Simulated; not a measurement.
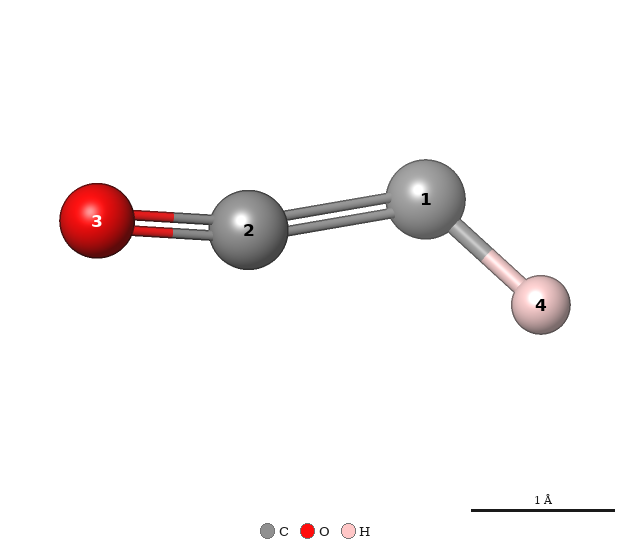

Orthographic view. Distant atoms are faded towards the background colour. State: charge +1, singlet. The computed structure is the end point of a PBE0-D4/def2-TZVP optimisation. No frequency run is at hand to confirm it as a minimum.

Write a MOL file (V2000) with the atoms in numerical order, bonds sorted by atom number with the orders drawn, and coordinates in the frame of the picture: x right, y up, z towards the viewer, origin at the mean position.

```
C2HO
                    3D

  4  3  0  0  0  0  0  0  0  0999 V2000
    0.6800    0.2800   -0.4100 C   0  0  0  0  0  0  0  0  0  0  0  0
   -0.5600    0.0600    0.1800 C   0  0  0  0  0  0  0  0  0  0  0  0
   -1.6200    0.1300    0.5600 O   0  0  0  0  0  0  0  0  0  0  0  0
    1.4900   -0.4600   -0.3300 H   0  0  0  0  0  0  0  0  0  0  0  0
  1  2  2  0
  1  4  1  0
  2  3  2  0
M  CHG  1   1   1
M  END
```

Timing: the PBE0-D4/def2-TZVP relaxation behind this (4 atoms in its input) took 56 s on 2 threads of Arm Neoverse V2. Command: `dft run in.yaml --threads 2 --pin off --events-out ev --progress --plain --max-ram 4352MiB`. The host was shared, and the program was a development build.
